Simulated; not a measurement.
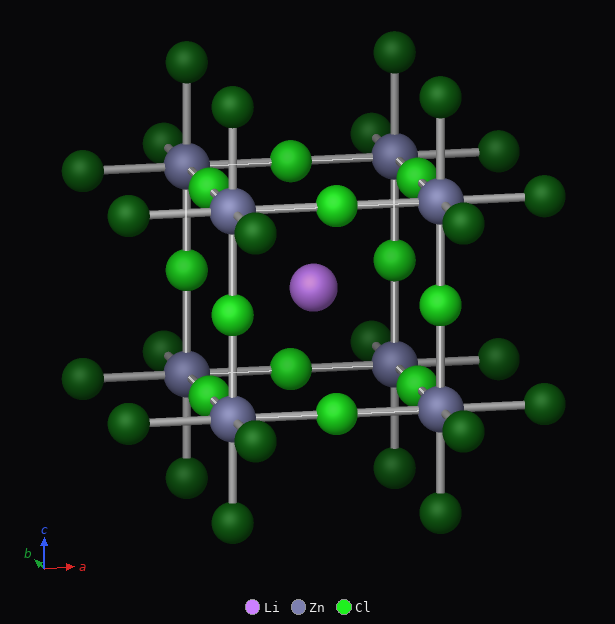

An orthographic ball-and-stick view of the structure, slightly off an axis. The conventional unit cell is outlined; an atom on or near a face, edge or corner is repeated at each equivalent position. Bonded neighbours in the next cells are drawn too, in fainter colours.

LiZnCl3, cubic perovskite, space group Pm-3m (No. 221), a = 4.890 Å, b = 4.890 Å, c = 4.890 Å, α = 90.00°, β = 90.00°, γ = 90.00°. The model was built from a structure type filled with these elements by a generator (whether the compound takes this form wasn't checked). Earlier steps of the study may have refined or changed the cell and positions. The program was used for an electronic-structure calculation on it.

This one geometry was computed with an electronic-structure code (DFT, plane waves, PAW) at three levels of theory: PBE, r2SCAN and LDA.

> Which level gives the highest pressure at this volume, and what does that say about its equilibrium volume?

Highest: PBE (0.0 GPa), which points to the largest equilibrium volume. Lowest, with the smallest volume: LDA (-3.7 GPa). Levels within 0.5 GPa of each other can't be told apart.

> How does the band gap change with the level of theory?

LDA: a gap of 1.30 eV, indirect; PBE: a gap of 1.62 eV, indirect; r2SCAN: a gap of 2.27 eV, indirect.

> Collect the results in a table.

| level | cutoff (eV) | k-mesh of the run's cell | gap (eV) | pressure (GPa) |
| --- | --- | --- | --- | --- |
| PBE | 420 | 6×6×6 | 1.62 | 0.0 |
| r2SCAN | 500 | 6×6×6 | 2.27 | -1.1 |
| LDA | 420 | 6×6×6 | 1.30 | -3.7 |

Gaps are taken on the k-mesh, the band path or extra points of each run.

Wall times with 5 atoms in the input: PBE single point, 28 s; LDA single point, 31 s; r2SCAN single point, 36 s. They ran on one thread of Intel Xeon 6975P-C (Granite Rapids). Launch command: `dft run input.yaml --threads 1 --pin off --max-ram 2048MiB --backend cpu --events-out ev --progress --plain --runs-dir out`. Each time covers all that its run computed. The hosts were shared with other jobs. The program was a development build.
